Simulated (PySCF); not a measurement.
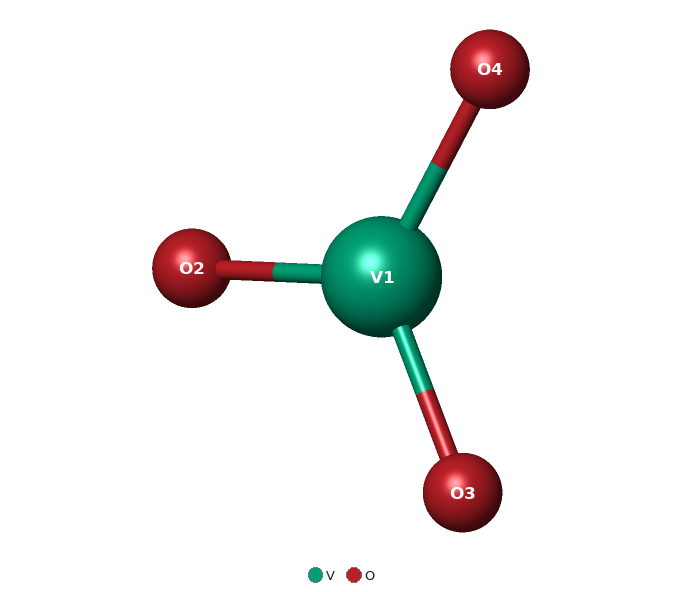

State: charge −1, singlet. Harmonic vibrations computed with RKS-based PBE0, V def2-SVPD, O def2-SVPD; non-relativistic; density fitting (PySCF 2.14.0) at a stationary point of the same level.

### How many imaginary frequencies does it have?

A minimum: no imaginary frequency, and the lowest mode lies at 104 cm⁻¹.

### How many vibrational modes are there, and where do they lie?

6 modes: 104, 335, 335, 939, 1010, 1010 cm⁻¹.

The search tried a few shapes and spins; others may lie lower.

Time and hardware: the PySCF run behind this (4 atoms in its input) took 13 s of wall time on 4 threads (processor not recorded).
